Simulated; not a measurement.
# CH₃BO₃: molecular dynamics (part 3 of 3)

Continued. System: CH₃BO₃. Method: RKS BLYP/def2-SVP. The geometry comes from this level: PBE0-D4/def2-TZVP.

Geometry of the input (Å):
```
O  -0.7324  0.4852  1.8208
C  0.1285  0.6888  0.9926
B  0.1060  -0.1515  -0.3754
O  1.0603  0.0654  -1.3077
O  -0.8856  -1.0556  -0.5359
H  0.9127  1.4495  1.1960
H  0.9598  -0.4864  -2.0895
H  -1.4572  -1.0526  0.2434
```

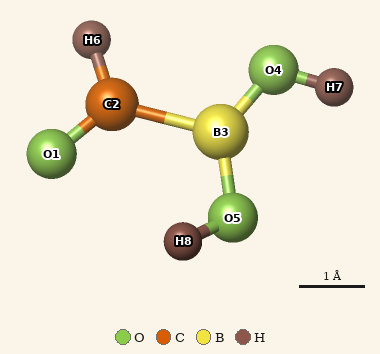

Fig. 1: The geometry at step 41 of the log (ball-and-stick view, seen at a tilt; atoms are numbered from 1 in the order of the input).

Trajectory as extended XYZ, continued
```
8
Properties=species:S:1:pos:R:3:forces:R:3 step=31 time_fs=15.5 energy=-7897.33488 temperature=668.9
O    -0.7063    0.5374    1.8757   -3.8673  -0.8937   4.4497
C     0.0756    0.6818    1.0342    4.3540   0.3938  -5.9747
B     0.1392   -0.2458   -0.4201   -0.4614   1.4172   2.4327
O     1.1139    0.0967   -1.3144   -0.9303  -1.0374  -0.4849
O    -0.9561   -1.0508   -0.5696    1.0227  -0.3413  -2.0577
H     0.7850    1.5821    0.9629    0.0715   0.1482   0.5240
H     0.9634   -0.4878   -2.1001    0.3952   0.3970  -0.0289
H    -1.2053   -1.4880    0.2408   -0.5843  -0.0838   1.1399
8
Properties=species:S:1:pos:R:3:forces:R:3 step=32 time_fs=16.0 energy=-7897.27548 temperature=594.1
O    -0.7052    0.5388    1.8782   -3.8672  -0.9368   4.3952
C     0.0749    0.6842    1.0352    4.3928   0.4745  -5.9011
B     0.1415   -0.2504   -0.4269   -0.6514   1.5041   2.7167
O     1.1115    0.0959   -1.3119   -0.6921  -0.8829  -0.5561
O    -0.9567   -1.0522   -0.5706    1.4516   0.3424  -3.3495
H     0.7839    1.5930    0.9780    0.0159   0.0152   0.4356
H     0.9695   -0.4805   -2.0995    0.3717   0.2830  -0.1934
H    -1.1959   -1.4728    0.2218   -1.0214  -0.7997   2.4525
8
Properties=species:S:1:pos:R:3:forces:R:3 step=33 time_fs=16.5 energy=-7897.21632 temperature=521.0
O    -0.7047    0.5400    1.8814   -3.6966  -0.9523   4.1512
C     0.0751    0.6868    1.0351    4.2515   0.5280  -5.6163
B     0.1437   -0.2547   -0.4331   -0.8466   1.5726   2.9758
O     1.1090    0.0949   -1.3095   -0.4433  -0.7122  -0.6142
O    -0.9571   -1.0536   -0.5721    1.8063   0.8977  -4.4400
H     0.7829    1.6039    0.9940   -0.0336  -0.1165   0.3374
H     0.9764   -0.4726   -2.0994    0.3445   0.1621  -0.3635
H    -1.1889   -1.4596    0.2087   -1.3821  -1.3794   3.5696
8
Properties=species:S:1:pos:R:3:forces:R:3 step=34 time_fs=17.0 energy=-7897.19559 temperature=496.2
O    -0.7048    0.5410    1.8852   -3.3738  -0.9424   3.7358
C     0.0761    0.6895    1.0338    3.9470   0.5522  -5.1426
B     0.1457   -0.2586   -0.4385   -1.0412   1.6234   3.2105
O     1.1064    0.0939   -1.3072   -0.1898  -0.5402  -0.6761
O    -0.9572   -1.0548   -0.5743    1.9729   1.1306  -4.9569
H     0.7819    1.6144    1.0109   -0.0754  -0.2425   0.2315
H     0.9842   -0.4642   -2.1001    0.3163   0.0489  -0.5176
H    -1.1852   -1.4496    0.2042   -1.5559  -1.6300   4.1154
8
Properties=species:S:1:pos:R:3:forces:R:3 step=35 time_fs=17.5 energy=-7897.23568 temperature=546.4
O    -0.7054    0.5420    1.8896   -2.9281  -0.9110   3.1801
C     0.0780    0.6923    1.0315    3.5083   0.5480  -4.5144
B     0.1475   -0.2621   -0.4433   -1.2298   1.6575   3.4189
O     1.1038    0.0928   -1.3050    0.0621  -0.3824  -0.7598
O    -0.9570   -1.0559   -0.5772    1.8885   0.9475  -4.6758
H     0.7806    1.6245    1.0284   -0.1081  -0.3591   0.1202
H     0.9927   -0.4557   -2.1021    0.2894  -0.0418  -0.6334
H    -1.1853   -1.4436    0.2095   -1.4822  -1.4586   3.8641
8
Properties=species:S:1:pos:R:3:forces:R:3 step=36 time_fs=18.0 energy=-7897.31946 temperature=650.8
O    -0.7065    0.5428    1.8944   -2.3954  -0.8636   2.5228
C     0.0805    0.6952    1.0283    2.9704   0.5177  -3.7736
B     0.1490   -0.2653   -0.4473   -1.4071   1.6763   3.5970
O     1.1012    0.0916   -1.3030    0.3059  -0.2524  -0.8800
O    -0.9566   -1.0568   -0.5808    1.5873   0.4309  -3.6936
H     0.7791    1.6336    1.0461   -0.1308  -0.4629   0.0057
H     1.0020   -0.4473   -2.1056    0.2647  -0.0984  -0.6906
H    -1.1889   -1.4410    0.2240   -1.1950  -0.9476   2.9124
8
Properties=species:S:1:pos:R:3:forces:R:3 step=37 time_fs=18.5 energy=-7897.40362 temperature=756.5
O    -0.7079    0.5434    1.8996   -1.8127  -0.8053   1.8050
C     0.0836    0.6982    1.0243    2.3696   0.4641  -2.9642
B     0.1502   -0.2681   -0.4506   -1.5683   1.6822   3.7384
O     1.0986    0.0904   -1.3010    0.5360  -0.1592  -1.0448
O    -0.9559   -1.0576   -0.5850    1.1735  -0.2244  -2.3501
H     0.7773    1.6417    1.0639   -0.1424  -0.5510  -0.1095
H     1.0118   -0.4392   -2.1107    0.2413  -0.1145  -0.6764
H    -1.1953   -1.4408    0.2455   -0.7970  -0.2918   1.6016
8
Properties=species:S:1:pos:R:3:forces:R:3 step=38 time_fs=19.0 energy=-7897.45240 temperature=818.8
O    -0.7095    0.5440    1.9051   -1.2142  -0.7410   1.0652
C     0.0873    0.7013    1.0198    1.7390   0.3896  -2.1275
B     0.1510   -0.2705   -0.4529   -1.7079   1.6783   3.8363
O     1.0961    0.0892   -1.2992    0.7478  -0.1052  -1.2521
O    -0.9550   -1.0585   -0.5895    0.7529  -0.8393  -0.9945
H     0.7751    1.6484    1.0814   -0.1421  -0.6208  -0.2232
H     1.0222   -0.4313   -2.1175    0.2170  -0.0910  -0.5881
H    -1.2037   -1.4412    0.2708   -0.3925   0.3294   0.2840
8
Properties=species:S:1:pos:R:3:forces:R:3 step=39 time_fs=19.5 energy=-7897.45514 temperature=823.4
O    -0.7114    0.5444    1.9108   -0.6284  -0.6746   0.3363
C     0.0912    0.7045    1.0148    1.1065   0.2958  -1.2993
B     0.1514   -0.2726   -0.4545   -1.8206   1.6687   3.8839
O     1.0938    0.0879   -1.2976    0.9376  -0.0859  -1.4891
O    -0.9540   -1.0595   -0.5942    0.3909  -1.3184   0.1635
H     0.7726    1.6536    1.0983   -0.1291  -0.6697  -0.3328
H     1.0332   -0.4236   -2.1257    0.1887  -0.0359  -0.4344
H    -1.2130   -1.4408    0.2969   -0.0456   0.8199  -0.8281
8
Properties=species:S:1:pos:R:3:forces:R:3 step=40 time_fs=20.0 energy=-7897.42158 temperature=781.8
O    -0.7133    0.5447    1.9165   -0.0768  -0.6086  -0.3559
C     0.0954    0.7077    1.0096    0.4928   0.1836  -0.5083
B     0.1515   -0.2743   -0.4551   -1.9008   1.6576   3.8766
O     1.0916    0.0867   -1.2963    1.1024  -0.0920  -1.7347
O    -0.9529   -1.0608   -0.5988    0.1111  -1.6407   1.0575
H     0.7698    1.6573    1.1145   -0.1026  -0.6953  -0.4360
H     1.0446   -0.4161   -2.1349    0.1538   0.0380  -0.2336
H    -1.2224   -1.4385    0.3209    0.2202   1.1575  -1.6656
8
Properties=species:S:1:pos:R:3:forces:R:3 step=41 time_fs=20.5 energy=-7897.36979 temperature=716.5
O    -0.7153    0.5450    1.9222    0.4260  -0.5447  -0.9933
C     0.0997    0.7110    1.0042   -0.0879   0.0532   0.2243
B     0.1511   -0.2756   -0.4549   -1.9434   1.6490   3.8117
O     1.0895    0.0854   -1.2952    1.2390  -0.1121  -1.9631
O    -0.9518   -1.0622   -0.6033   -0.0884  -1.8236   1.7028
H     0.7668    1.6593    1.1296   -0.0620  -0.6956  -0.5302
H     1.0564   -0.4084   -2.1447    0.1107   0.1160  -0.0094
H    -1.2313   -1.4334    0.3410    0.4060   1.3579  -2.2428
8
Properties=species:S:1:pos:R:3:forces:R:3 step=42 time_fs=21.0 energy=-7897.31746 temperature=650.1
O    -0.7172    0.5451    1.9277    0.8719  -0.4834  -1.5650
C     0.1039    0.7143    0.9989   -0.6271  -0.0955   0.8845
B     0.1503   -0.2765   -0.4538   -1.9443   1.6466   3.6890
O     1.0876    0.0841   -1.2943    1.3440  -0.1352  -2.1489
O    -0.9508   -1.0639   -0.6075   -0.2185  -1.8950   2.1420
H     0.7636    1.6596    1.1435   -0.0069  -0.6691  -0.6131
H     1.0684   -0.4005   -2.1545    0.0596   0.1846   0.2132
H    -1.2392   -1.4250    0.3557    0.5214   1.4469  -2.6017
8
Properties=species:S:1:pos:R:3:forces:R:3 step=43 time_fs=21.5 energy=-7897.27798 temperature=599.9
O    -0.7190    0.5452    1.9329    1.2577  -0.4245  -2.0655
C     0.1081    0.7175    0.9938   -1.1213  -0.2626   1.4645
B     0.1490   -0.2771   -0.4520   -1.9010   1.6529   3.5103
O     1.0860    0.0828   -1.2939    1.4143  -0.1522  -2.2700
O    -0.9497   -1.0660   -0.6115   -0.2899  -1.8790   2.4137
H     0.7603    1.6583    1.1558    0.0625  -0.6150  -0.6826
H     1.0806   -0.3921   -2.1637    0.0022   0.2331   0.4114
H    -1.2459   -1.4132    0.3641    0.5754   1.4473  -2.7817
8
Properties=species:S:1:pos:R:3:forces:R:3 step=44 time_fs=22.0 energy=-7897.25934 temperature=576.1
O    -0.7206    0.5452    1.9379    1.5844  -0.3675  -2.4944
C     0.1120    0.7207    0.9889   -1.5697  -0.4476   1.9613
B     0.1473   -0.2773   -0.4493   -1.8129   1.6691   3.2787
O     1.0845    0.0814   -1.2937    1.4474  -0.1566  -2.3101
O    -0.9487   -1.0683   -0.6150   -0.3087  -1.7922   2.5406
H     0.7573    1.6555    1.1666    0.1453  -0.5340  -0.7370
H     1.0928   -0.3831   -2.1720   -0.0588   0.2543   0.5669
H    -1.2512   -1.3979    0.3659    0.5729   1.3744  -2.8061
8
Properties=species:S:1:pos:R:3:forces:R:3 step=45 time_fs=22.5 energy=-7897.26385 temperature=581.6
O    -0.7219    0.5452    1.9425    1.8553  -0.3115  -2.8539
C     0.1156    0.7239    0.9845   -1.9735  -0.6486   2.3759
B     0.1452   -0.2771   -0.4459   -1.6815   1.6947   2.9986
O     1.0833    0.0801   -1.2939    1.4419  -0.1441  -2.2586
O    -0.9478   -1.0708   -0.6182   -0.2745  -1.6434   2.5259
H     0.7545    1.6515    1.1756    0.2398  -0.4283  -0.7752
H     1.1048   -0.3736   -2.1790   -0.1201   0.2445   0.6664
H    -1.2551   -1.3794    0.3610    0.5126   1.2368  -2.6791
8
Properties=species:S:1:pos:R:3:forces:R:3 step=46 time_fs=23.0 energy=-7897.28816 temperature=612.2
O    -0.7230    0.5451    1.9466    2.0754  -0.2560  -3.1484
C     0.1188    0.7269    0.9806   -2.3339  -0.8616   2.7120
B     0.1428   -0.2766   -0.4418   -1.5108   1.7274   2.6752
O     1.0822    0.0787   -1.2944    1.3984  -0.1123  -2.1109
O    -0.9469   -1.0737   -0.6210   -0.1800  -1.4365   2.3536
H     0.7524    1.6464    1.1827    0.3427  -0.3024  -0.7971
H     1.1165   -0.3634   -2.1843   -0.1783   0.2027   0.7011
H    -1.2578   -1.3578    0.3497    0.3866   1.0388  -2.3855
8
Properties=species:S:1:pos:R:3:forces:R:3 step=47 time_fs=23.5 energy=-7897.32331 temperature=656.5
O    -0.7237    0.5450    1.9503    2.2499  -0.2005  -3.3831
C     0.1215    0.7297    0.9771   -2.6510  -1.0802   2.9754
B     0.1400   -0.2757   -0.4372   -1.3066   1.7634   2.3146
O     1.0814    0.0773   -1.2953    1.3189  -0.0602  -1.8678
O    -0.9460   -1.0767   -0.6234   -0.0118  -1.1739   1.9932
H     0.7511    1.6406    1.1879    0.4492  -0.1632  -0.8035
H     1.1279   -0.3528   -2.1880   -0.2304   0.1303   0.6674
H    -1.2595   -1.3338    0.3327    0.1818   0.7844  -1.8962
8
Properties=species:S:1:pos:R:3:forces:R:3 step=48 time_fs=24.0 energy=-7897.35585 temperature=697.2
O    -0.7241    0.5448    1.9535    2.3838  -0.1451  -3.5631
C     0.1237    0.7323    0.9743   -2.9230  -1.2948   3.1731
B     0.1369   -0.2743   -0.4320   -1.0761   1.7973   1.9245
O     1.0808    0.0759   -1.2964    1.2071   0.0116  -1.5360
O    -0.9452   -1.0799   -0.6255    0.2459  -0.8625   1.4112
H     0.7508    1.6345    1.1912    0.5530  -0.0202  -0.7964
H     1.1386   -0.3419   -2.1901   -0.2738   0.0309   0.5664
H    -1.2609   -1.3079    0.3111   -0.1170   0.4828  -1.1798
8
Properties=species:S:1:pos:R:3:forces:R:3 step=49 time_fs=24.5 energy=-7897.37116 temperature=716.0
O    -0.7242    0.5447    1.9561    2.4815  -0.0902  -3.6932
C     0.1253    0.7346    0.9721   -3.1457  -1.4933   3.3126
B     0.1336   -0.2726   -0.4264   -0.8283   1.8229   1.5139
O     1.0804    0.0745   -1.2978    1.0686   0.1008  -1.1283
O    -0.9442   -1.0833   -0.6274    0.6031  -0.5213   0.5967
H     0.7519    1.6282    1.1926    0.6459   0.1151  -0.7787
H     1.1488   -0.3309   -2.1908   -0.3068  -0.0897   0.4052
H    -1.2625   -1.2809    0.2867   -0.5183   0.1557  -0.2283
8
Properties=species:S:1:pos:R:3:forces:R:3 step=50 time_fs=25.0 energy=-7897.36017 temperature=702.2
O    -0.7238    0.5445    1.9582    2.5459  -0.0370  -3.7773
C     0.1263    0.7367    0.9706   -3.3124  -1.6616   3.4010
B     0.1301   -0.2705   -0.4204   -0.5734   1.8332   1.0932
O     1.0801    0.0731   -1.2994    0.9104   0.2025  -0.6651
O    -0.9432   -1.0867   -0.6293    1.0481  -0.1866  -0.3958
H     0.7545    1.6223    1.1921    0.7190   0.2301  -0.7539
H     1.1582   -0.3201   -2.1905   -0.3293  -0.2232   0.1983
H    -1.2653   -1.2535    0.2618   -1.0082  -0.1574   0.8995
```

Key numbers

| quantity | value |
| --- | --- |
| outcome | finished |
| mean temperature over the second half | 676 K |
| trajectory | 50 steps, 25 fs |
| ensemble | nve |
| temperature in the input | 1500 K |
| time step | 0.5 fs |
| potential energy (last step) | −7897.3604 eV |
| SCF solution under orbital rotations (last step) | stable |
| largest force (length of the vector) (last step) | 5.030 eV/Å |
| dipole moment (last step) | 2.70 D |
| wall time | 30 s (CPU time 57 s) |
| peak memory | 0.37 GiB |

Notes

So short a trajectory is not equilibrated.

Hardware used: 2 threads of Intel Xeon 6975P-C. The host was shared, and the program was a development build.
